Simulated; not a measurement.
# CO on Li(100): change of the work function, part 2 of 6

How does CO on the bridge site change the work function of Li(100) as the layer fills?

Plane-wave DFT, r2SCAN, built-in PAW (the session's first sound run).

So far, work function, upper face (eV): step 2 (the clean slab) 2.92.

## 3. Adsorbate added, k-mesh 3×3×1, coverage 0.111 ML

System of this step: CO/Li(100). The cell holds 47 atoms: 45 Li, 1 C and 1 O. Its edges and angles: a = 10.470 Å, b = 10.470 Å, c = 27.133 Å, α = 90.0°, β = 90.0°, γ = 90.0°. Vacuum lies along c.

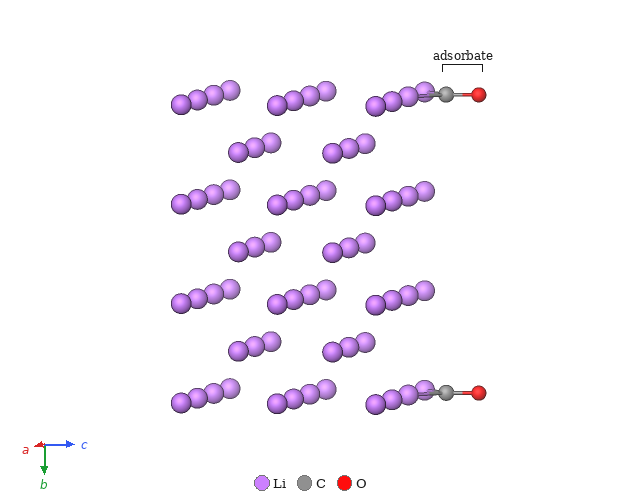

The cell of this step (lithium purple, carbon grey, oxygen red). Bonds to atoms that aren't drawn are left out. Some periodic images of atoms are drawn too.

The clean slab as it ended is repeated in the plane and the adsorbate is set on one face; the cell's size fixes the coverage, and the k-mesh shrinks with it to keep the sampling density about even. Adsorbate and upper layers relax, since the dipole depends on the height.

input.yaml

```yaml
crystal:
  lattice:
    - [10.47, 0.0, 0.0]
    - [0.0, 10.47, 0.0]
    - [0.0, 0.0, 27.1329745218]
  atoms:
    - { symbol: Li, position: [0.0, 0.0, 0.3316997181] }
    - { symbol: Li, position: [0.1666666667, 0.1666666667, 0.3960126079] }
    - { symbol: Li, position: [0.0, 0.0, 0.4575756014] }
    - { symbol: Li, position: [0.1666666667, 0.1666666667, 0.5194008401] }
    - { symbol: Li, position: [0.0, 0.0, 0.586603337] }
    - { symbol: Li, position: [0.0, 0.3333333333, 0.3316997181] }
    - { symbol: Li, position: [0.1666666667, 0.5, 0.3960126079] }
    - { symbol: Li, position: [0.0, 0.3333333333, 0.4575756014] }
    - { symbol: Li, position: [0.1666666667, 0.5, 0.5194008401] }
    - { symbol: Li, position: [0.0, 0.3333333333, 0.586603337] }
    - { symbol: Li, position: [0.0, 0.6666666667, 0.3316997181] }
    - { symbol: Li, position: [0.1666666667, 0.8333333333, 0.3960126079] }
    - { symbol: Li, position: [0.0, 0.6666666667, 0.4575756014] }
    - { symbol: Li, position: [0.1666666667, 0.8333333333, 0.5194008401] }
    - { symbol: Li, position: [0.0, 0.6666666667, 0.586603337] }
    - { symbol: Li, position: [0.3333333333, 0.0, 0.3316997181] }
    - { symbol: Li, position: [0.5, 0.1666666667, 0.3960126079] }
    - { symbol: Li, position: [0.3333333333, 0.0, 0.4575756014] }
    - { symbol: Li, position: [0.5, 0.1666666667, 0.5194008401] }
    - { symbol: Li, position: [0.3333333333, 0.0, 0.586603337] }
    - { symbol: Li, position: [0.3333333333, 0.3333333333, 0.3316997181] }
    - { symbol: Li, position: [0.5, 0.5, 0.3960126079] }
    - { symbol: Li, position: [0.3333333333, 0.3333333333, 0.4575756014] }
    - { symbol: Li, position: [0.5, 0.5, 0.5194008401] }
    - { symbol: Li, position: [0.3333333333, 0.3333333333, 0.586603337] }
    - { symbol: Li, position: [0.3333333333, 0.6666666667, 0.3316997181] }
    - { symbol: Li, position: [0.5, 0.8333333333, 0.3960126079] }
    - { symbol: Li, position: [0.3333333333, 0.6666666667, 0.4575756014] }
    - { symbol: Li, position: [0.5, 0.8333333333, 0.5194008401] }
    - { symbol: Li, position: [0.3333333333, 0.6666666667, 0.586603337] }
    - { symbol: Li, position: [0.6666666667, 0.0, 0.3316997181] }
    - { symbol: Li, position: [0.8333333333, 0.1666666667, 0.3960126079] }
    - { symbol: Li, position: [0.6666666667, 0.0, 0.4575756014] }
    - { symbol: Li, position: [0.8333333333, 0.1666666667, 0.5194008401] }
    - { symbol: Li, position: [0.6666666667, 0.0, 0.586603337] }
    - { symbol: Li, position: [0.6666666667, 0.3333333333, 0.3316997181] }
    - { symbol: Li, position: [0.8333333333, 0.5, 0.3960126079] }
    - { symbol: Li, position: [0.6666666667, 0.3333333333, 0.4575756014] }
    - { symbol: Li, position: [0.8333333333, 0.5, 0.5194008401] }
    - { symbol: Li, position: [0.6666666667, 0.3333333333, 0.586603337] }
    - { symbol: Li, position: [0.6666666667, 0.6666666667, 0.3316997181] }
    - { symbol: Li, position: [0.8333333333, 0.8333333333, 0.3960126079] }
    - { symbol: Li, position: [0.6666666667, 0.6666666667, 0.4575756014] }
    - { symbol: Li, position: [0.8333333333, 0.8333333333, 0.5194008401] }
    - { symbol: Li, position: [0.6666666667, 0.6666666667, 0.586603337] }
    - { symbol: C, position: [0.1666666667, 0.0, 0.6255478738] }
    - { symbol: O, position: [0.1666666667, 0.0, 0.6683002819] }
kpoints:
  mp_grid: { grid: [3, 3, 1] }
hamiltonian:
  xc: r2scan
scf:
  occupations: { method: fermi_dirac, width: 0.1 }
  convergence: { dr2_threshold: 1.0e-08 }
efield:
  axis: 3
  dipole_correction: true
  ramp_position: 0.97
  ramp_width: 0.06
relax:
  f_tol: 0.02
  max_steps: 60
  constraints:
    - { sites: [0, 1, 5, 6, 10, 11, 15, 16, 20, 21, 25, 26, 30, 31, 35, 36, 40, 41] }
output:
  bader: true
  write_potential: true
  write_density: true
  volumetric_format: npy
```

The run is started by

```sh
dft run input.yaml --threads 4 --pin off --max-ram 12288MiB --backend cpu --events-out ev --progress --plain --runs-dir out
```

Numbers of over 12 decimals in the logs are rounded to 6 here.

What it wrote:

```text
[...]
Crystal: 47 atoms, lattice volume = 2974.341 Å³
Basis set: ecut = 500 eV, 75451 PW (Γ), exchange–correlation on 320×320×800 points (64 copies of the dense FFT grid, shifted against one another)
Bands: 120, of which v1, the nominal top of the filled ones, is band 73 counted from 1 (72 counted from 0)
Symmetry: 4 space group operations
[...]
k-points: 4 of 9
[...]
SCF iter   1: F=—  HF=-10043.469841 eV  |F-HF|=—  |Δ(HF+E_count)|=         —  Δρ=3.68e-3  dr2=2.05e0  dr2_τ=2.42e-1  ethr=1.77e-3  p=-0.292 e·Å  D=-1.78e-2 V/Å  ΔV_dip=0.48 eV  dr2_dipole=6.42e-1  V_vac-E_F(+/−)=3.25/2.76 eV  ⟨swp⟩=15.5  Hψ=3591  notcnv=0  defer=19
[...]
SCF iter  10: F=-10043.416943 eV  HF=-10043.416943 eV  |F-HF|=2.47e-10  |Δ(HF+E_count)|=   2.05e-8  Δρ=1.31e-7  dr2=1.76e-9  dr2_τ=4.34e-11  ethr=6.90e-12  p=-0.067 e·Å  D=-4.07e-3 V/Å  ΔV_dip=0.11 eV  dr2_dipole=9.84e-11  V_vac-E_F(+/−)=3.04/2.93 eV  ⟨swp⟩=8.5  Hψ=1986  notcnv=0
SCF 1 converged in 10 iterations: F = -10043.416943 eV  dr2 = 1.76e-9
[...]
relax step   1: F+E_penalty+E_count = -10043.41694262 eV  Δ(F+E_penalty+E_count) = +0.000e0 eV  max|allowed force component| = 4.994e-1 eV/Å  Δτ_max = 0.0000 Å  (10 SCF iters, accepted)
[...]
SCF iter   8: F=-10043.549659 eV  HF=-10043.549659 eV  |F-HF|=9.30e-10  |Δ(HF+E_count)|=   1.53e-8  Δρ=1.72e-7  dr2=1.97e-9  dr2_τ=1.85e-11  ethr=6.90e-12  p=-0.092 e·Å  D=-5.60e-3 V/Å  ΔV_dip=0.15 eV  dr2_dipole=5.53e-11  V_vac-E_F(+/−)=3.08/2.93 eV  ⟨swp⟩=9.0  Hψ=2192  notcnv=0
SCF 2 converged in 8 iterations: F = -10043.549659 eV  dr2 = 1.97e-9
relax step   2: F+E_penalty+E_count = -10043.54965900 eV  Δ(F+E_penalty+E_count) = -1.327e-1 eV  max|allowed force component| = 9.458e-1 eV/Å  Δτ_max = 0.1469 Å  (8 SCF iters, accepted)
SCF iter   1: F=—  HF=-10043.745599 eV  |F-HF|=—  |Δ(HF+E_count)|=         —  Δρ=5.48e-3  dr2=4.35e-1  dr2_τ=1.39e0  ethr=2.60e-3  p=-0.092 e·Å  D=-5.60e-3 V/Å  ΔV_dip=0.15 eV  dr2_dipole=2.06e-2  V_vac-E_F(+/−)=3.08/2.92 eV  ⟨swp⟩=3.8  Hψ=1246  notcnv=0  defer=22
[...]
SCF iter   8: F=-10043.664962 eV  HF=-10043.664962 eV  |F-HF|=7.13e-9  |Δ(HF+E_count)|=   3.03e-8  Δρ=2.03e-7  dr2=2.26e-9  dr2_τ=5.01e-11  ethr=6.90e-12  p=-0.106 e·Å  D=-6.42e-3 V/Å  ΔV_dip=0.17 eV  dr2_dipole=1.79e-13  V_vac-E_F(+/−)=3.10/2.92 eV  ⟨swp⟩=8.8  Hψ=2199  notcnv=0
SCF 3 converged in 8 iterations: F = -10043.664962 eV  dr2 = 2.26e-9
[...]
relax step   3: F+E_penalty+E_count = -10043.66496169 eV  Δ(F+E_penalty+E_count) = -1.153e-1 eV  max|allowed force component| = 9.406e-1 eV/Å  Δτ_max = 0.1920 Å  (8 SCF iters, accepted)
[...]
relax step   4: F+E_penalty+E_count = -10043.73522324 eV  Δ(F+E_penalty+E_count) = -7.026e-2 eV  max|allowed force component| = 4.685e-1 eV/Å  Δτ_max = 0.1952 Å  (8 SCF iters, accepted)
[...]
relax step   5: F+E_penalty+E_count = -10043.73715480 eV  Δ(F+E_penalty+E_count) = -1.932e-3 eV  max|allowed force component| = 2.435e0 eV/Å  Δτ_max = 0.2000 Å  (9 SCF iters, accepted)
[...]
relax step   6: F+E_penalty+E_count = -10043.77090636 eV  Δ(F+E_penalty+E_count) = -3.375e-2 eV  max|allowed force component| = 1.649e-1 eV/Å  Δτ_max = 0.0618 Å  (8 SCF iters, accepted)
[...]
relax step   7: F+E_penalty+E_count = -10043.77190382 eV  Δ(F+E_penalty+E_count) = -9.975e-4 eV  max|allowed force component| = 2.331e-2 eV/Å  Δτ_max = 0.0291 Å  (7 SCF iters, accepted)
SCF iter   1: F=—  HF=-10043.766164 eV  |F-HF|=—  |Δ(HF+E_count)|=         —  Δρ=1.55e-4  dr2=4.38e-3  dr2_τ=1.15e-3  ethr=4.04e-5  p=-0.115 e·Å  D=-6.98e-3 V/Å  ΔV_dip=0.19 eV  dr2_dipole=2.56e-4  V_vac-E_F(+/−)=3.10/2.91 eV  ⟨swp⟩=4.0  Hψ=1038  notcnv=0  defer=7
[...]
SCF iter   6: F=-10043.772389 eV  HF=-10043.772389 eV  |F-HF|=2.46e-9  |Δ(HF+E_count)|=   3.15e-8  Δρ=3.99e-7  dr2=6.74e-9  dr2_τ=5.79e-10  ethr=6.90e-12  p=-0.115 e·Å  D=-6.99e-3 V/Å  ΔV_dip=0.19 eV  dr2_dipole=1.09e-10  V_vac-E_F(+/−)=3.10/2.91 eV  ⟨swp⟩=9.0  Hψ=2227  notcnv=0
SCF 8 converged in 6 iterations: F = -10043.772389 eV  dr2 = 6.74e-9
relax step   8: F+E_penalty+E_count = -10043.77238888 eV  Δ(F+E_penalty+E_count) = -4.851e-4 eV  max|allowed force component| = 7.291e-3 eV/Å  Δτ_max = 0.0177 Å  (6 SCF iters, accepted)
NSCF: frozen V_eff on 4 k-points
the search or the solves at the SCF's close may have found levels that the self-consistency loop had missed (the run counts none). By its estimate they hold under 1e-12 electrons; where the run keeps them, the occupations were computed again with them
[...]
SCF iter   2: F=-10043.772389 eV  HF=-10043.772389 eV  |F-HF|=3.58e-10  |Δ(HF+E_count)|=  5.98e-10  Δρ=1.71e-7  dr2=1.28e-9  dr2_τ=1.36e-10  ethr=4.64e-12  p=-0.115 e·Å  D=-6.99e-3 V/Å  ΔV_dip=0.19 eV  dr2_dipole=5.26e-11  V_vac-E_F(+/−)=3.10/2.91 eV  ⟨swp⟩=7.8  Hψ=1844  notcnv=0
SCF 9 converged in 2 iterations: F = -10043.772389 eV  dr2 = 1.28e-9
[...]
SCF converged after 2 iterations
Free energy (F): -10043.772389 eV
[...]
Internal energy: -10043.116086 eV  (E = F + TS)
E sigma→0 (E₀):  -10043.444238 eV
Entropy (-TS):   -0.656303 eV (-13.964 meV/atom)
Fermi energy:    -1.580424 eV
Dipole field:    D = -0.006993 V/Å  (p = -0.114939 e·Å, saw-weighted, corrected)
Work function:   Φ+ = 3.1024 eV   Φ− = 2.9127 eV
[...]
--- Forces (eV/Å), atoms counted from 1 ---
  atom   1  Li     0.00396088     0.00000000    -0.03746552
  atom   2  Li     0.00000000     0.02252948     0.00466567
  atom   3  Li     0.00071600     0.00000000    -0.00174103
  atom   4  Li     0.00000000     0.00046499     0.00017304
  atom   5  Li     0.00078219     0.00000000     0.00042450
  atom   6  Li    -0.00038355    -0.00280947    -0.05376497
  atom   7  Li     0.00000000     0.00000000     0.06830474
  atom   8  Li     0.00075139     0.00015082     0.00156541
  atom   9  Li     0.00000000     0.00000000     0.00126323
  atom  10  Li     0.00079358     0.00287128    -0.00075334
  atom  11  Li    -0.00038355     0.00280947    -0.05376497
  atom  12  Li     0.00000000    -0.02252948     0.00466567
  atom  13  Li     0.00075139    -0.00015082     0.00156541
  atom  14  Li     0.00000000    -0.00046499     0.00017304
  atom  15  Li     0.00079358    -0.00287128    -0.00075334
  atom  16  Li    -0.00396088     0.00000000    -0.03746552
  atom  17  Li    -0.00486854    -0.03055393     0.06541470
  atom  18  Li    -0.00071600     0.00000000    -0.00174103
  atom  19  Li     0.00241546    -0.00021892     0.00009733
  atom  20  Li    -0.00078219     0.00000000     0.00042450
  atom  21  Li     0.00038355    -0.00280947    -0.05376497
  atom  22  Li     0.09008486     0.00000000     0.03568759
  atom  23  Li    -0.00075139     0.00015082     0.00156541
  atom  24  Li    -0.00276661     0.00000000     0.00164151
  atom  25  Li    -0.00079358     0.00287128    -0.00075334
  atom  26  Li     0.00038355     0.00280947    -0.05376497
  atom  27  Li    -0.00486854     0.03055393     0.06541470
  atom  28  Li    -0.00075139    -0.00015082     0.00156541
  atom  29  Li     0.00241546     0.00021892     0.00009733
  atom  30  Li    -0.00079358    -0.00287128    -0.00075334
  atom  31  Li     0.00000000     0.00000000    -0.05934407
  atom  32  Li     0.00486854    -0.03055393     0.06541470
  atom  33  Li     0.00000000     0.00000000     0.00199190
  atom  34  Li    -0.00241546    -0.00021892     0.00009733
  atom  35  Li     0.00000000     0.00000000    -0.00236315
  atom  36  Li     0.00000000    -0.00406815    -0.03430988
  atom  37  Li    -0.09008486     0.00000000     0.03568759
  atom  38  Li     0.00000000    -0.00269090    -0.00037883
  atom  39  Li     0.00276661     0.00000000     0.00164151
  atom  40  Li     0.00000000    -0.00140251     0.00021101
  atom  41  Li     0.00000000     0.00406815    -0.03430988
  atom  42  Li     0.00486854     0.03055393     0.06541470
  atom  43  Li     0.00000000     0.00269090    -0.00037883
  atom  44  Li    -0.00241546     0.00021892     0.00009733
  atom  45  Li     0.00000000     0.00140251     0.00021101
  atom  46  C      0.00000000     0.00000000     0.00722471
  atom  47  O      0.00000000     0.00000000    -0.00523072
  max |Σ_I F_I| component: 1.01e-4 eV/Å
--- Band table (eV) ---
  k-point 0: bands = [... 69 lower, -1.9710, -1.9638, -1.9334, -1.8213, -1.4962, -1.1348, -1.1269, -0.7618, ... 43 higher]
  k-point 1: bands = [... 69 lower, -1.8329, -1.7670, -1.5959, -1.4422, -1.4317, -1.3340, -1.2786, -1.2036, ... 43 higher]
  k-point 2: bands = [... 69 lower, -1.9141, -1.7566, -1.4932, -1.4734, -1.3683, -1.3312, -1.2562, -1.2275, ... 43 higher]
  k-point 3: bands = [... 69 lower, -1.8895, -1.8420, -1.7962, -1.5753, -1.5579, -1.4145, -1.3901, -1.3187, ... 43 higher]
--- Relaxed structure (8 steps of the walk, 8 accepted, 0 SCFs on fresh bases) ---
  F+E_penalty+E_count = -10043.77238888 eV   max|allowed force component| = 7.291e-3 eV/Å
  atoms:
    - { symbol: Li, position: [1.6666660959142907e-11, 0.0, 0.331700] }
    - { symbol: Li, position: [0.166667, 0.1666666667, 0.3960126079] }
    - { symbol: Li, position: [0.00417575, 0.0, 0.458472] }
    - { symbol: Li, position: [0.166667, 0.178345, 0.514981] }
    - { symbol: Li, position: [0.032788, 0.0, 0.586385] }
    - { symbol: Li, position: [1.6666660959142907e-11, 0.3333333333, 0.331700] }
    - { symbol: Li, position: [0.166667, 0.5, 0.3960126079] }
    - { symbol: Li, position: [-0.00355047, 0.334478, 0.455784] }
    - { symbol: Li, position: [0.166667, 0.5, 0.518250] }
    - { symbol: Li, position: [0.00345417, 0.329618, 0.586866] }
    - { symbol: Li, position: [1.6666660959142907e-11, 0.666667, 0.331700] }
    - { symbol: Li, position: [0.166667, 0.8333333333, 0.3960126079] }
    - { symbol: Li, position: [-0.00355047, 0.665522, 0.455784] }
    - { symbol: Li, position: [0.166667, 0.821655, 0.514981] }
    - { symbol: Li, position: [0.00345417, 0.670382, 0.586866] }
    - { symbol: Li, position: [0.333333, 0.0, 0.331700] }
    - { symbol: Li, position: [0.500000, 0.1666666667, 0.3960126079] }
    - { symbol: Li, position: [0.329158, 0.0, 0.458472] }
    - { symbol: Li, position: [0.492780, 0.161255, 0.521030] }
    - { symbol: Li, position: [0.300546, 0.0, 0.586385] }
    - { symbol: Li, position: [0.333333, 0.3333333333, 0.331700] }
    - { symbol: Li, position: [0.500000, 0.5, 0.3960126079] }
    - { symbol: Li, position: [0.336884, 0.334478, 0.455784] }
    - { symbol: Li, position: [0.494803, 0.5, 0.519744] }
    - { symbol: Li, position: [0.329879, 0.329618, 0.586866] }
    - { symbol: Li, position: [0.333333, 0.666667, 0.331700] }
    - { symbol: Li, position: [0.500000, 0.8333333333, 0.3960126079] }
    - { symbol: Li, position: [0.336884, 0.665522, 0.455784] }
    - { symbol: Li, position: [0.492780, 0.838745, 0.521030] }
    - { symbol: Li, position: [0.329879, 0.670382, 0.586866] }
    - { symbol: Li, position: [0.666667, 0.0, 0.331700] }
    - { symbol: Li, position: [0.833333, 0.1666666667, 0.3960126079] }
    - { symbol: Li, position: [0.666667, 0.0, 0.458464] }
    - { symbol: Li, position: [0.840553, 0.161255, 0.521030] }
    - { symbol: Li, position: [0.666667, 0.0, 0.587853] }
    - { symbol: Li, position: [0.666667, 0.3333333333, 0.331700] }
    - { symbol: Li, position: [0.833333, 0.5, 0.3960126079] }
    - { symbol: Li, position: [0.666667, 0.331526, 0.460161] }
    - { symbol: Li, position: [0.838531, 0.5, 0.519744] }
    - { symbol: Li, position: [0.666667, 0.335377, 0.584280] }
    - { symbol: Li, position: [0.666667, 0.666667, 0.331700] }
    - { symbol: Li, position: [0.833333, 0.8333333333, 0.3960126079] }
    - { symbol: Li, position: [0.666667, 0.668474, 0.460161] }
    - { symbol: Li, position: [0.840553, 0.838745, 0.521030] }
    - { symbol: Li, position: [0.666667, 0.664623, 0.584280] }
    - { symbol: C, position: [0.166667, 0.0, 0.650174] }
    - { symbol: O, position: [0.166667, 0.0, 0.692552] }
--- Bader charges: 47 sites ---
  site symbol  charge [e]  shift [e] shared [e]
     0     Li      0.8182     0.0014     0.0078
     1     Li      0.8225     0.0001    -0.0160
     2     Li      0.8286     0.0001     0.0160
     3     Li      0.8220     0.0001    -0.0199
     4     Li      0.8346     0.0008     0.2464
     5     Li      0.8221     0.0015     0.0038
     6     Li      0.8222     0.0001    -0.0057
     7     Li      0.8271     0.0001     0.0058
     8     Li      0.8274     0.0001    -0.0070
     9     Li      0.8253     0.0013     0.0419
    10     Li      0.8221     0.0015     0.0038
    11     Li      0.8225     0.0001    -0.0160
    12     Li      0.8271     0.0001     0.0058
    13     Li      0.8220     0.0001    -0.0199
    14     Li      0.8253     0.0013     0.0419
    15     Li      0.8182     0.0014     0.0078
    16     Li      0.8226     0.0001    -0.0110
    17     Li      0.8286     0.0001     0.0160
    18     Li      0.8235     0.0002    -0.0014
    19     Li      0.8346     0.0008     0.2463
    20     Li      0.8221     0.0015     0.0038
    21     Li      0.8221     0.0001    -0.0154
    22     Li      0.8271     0.0001     0.0058
    23     Li      0.8234     0.0001    -0.0116
    24     Li      0.8253     0.0013     0.0419
    25     Li      0.8221     0.0015     0.0038
    26     Li      0.8226     0.0001    -0.0110
    27     Li      0.8271     0.0001     0.0058
    28     Li      0.8235     0.0002    -0.0014
    29     Li      0.8253     0.0013     0.0419
    30     Li      0.8219     0.0015    -0.0027
    31     Li      0.8226     0.0001    -0.0110
    32     Li      0.8297     0.0002     0.0112
    33     Li      0.8235     0.0002    -0.0014
    34     Li      0.8227     0.0023     0.0167
    35     Li      0.8215     0.0014     0.0064
    36     Li      0.8221     0.0001    -0.0154
    37     Li      0.8316     0.0001     0.0240
    38     Li      0.8234     0.0001    -0.0116
    39     Li      0.8187     0.0019    -0.0013
    40     Li      0.8215     0.0014     0.0064
    41     Li      0.8226     0.0001    -0.0110
    42     Li      0.8316     0.0001     0.0240
    43     Li      0.8235     0.0002    -0.0014
    44     Li      0.8187     0.0019    -0.0013
    45      C      0.5899     0.0036     0.5516
    46      O     -1.1730     0.0034    -1.1938
  maxima off the nuclei: 48, with 36.5093 electrons
  on the straight line to a nucleus their density falls by 2.0e-2 to 7.1e-2 of itself; PAW files or a low cutoff
  can make one that falls by little (a run on other files and one at a higher cutoff tell): if they did, read the shared
  charge, to which what the maxima have on the atom's side is counted
  estimated error of the sums over rays = 8.8e-4 e
```

Wall time 26 min (4 threads of Arm Neoverse V1, shared host); peak memory 11 GiB; 1.6 h of CPU time.

This run has no spin polarisation although its electron count is odd.

(Continued in part 3 of 6.)

[Logs are printed without paths, hosts, clocks, repeated set-up lines and the standing remarks that a program may print on its own settings, such as how far it seeks lower states.]

[Hosts, paths, dates, database ids (printed as entryN), source tags and the programs' standing remarks are cut or masked in the printed files.]

[Maps of the electrostatic potential energy from the program leave out the sawtooth potential of an applied field or a dipole correction, so their vacuum need not be flat; planar profiles and work functions include it.]
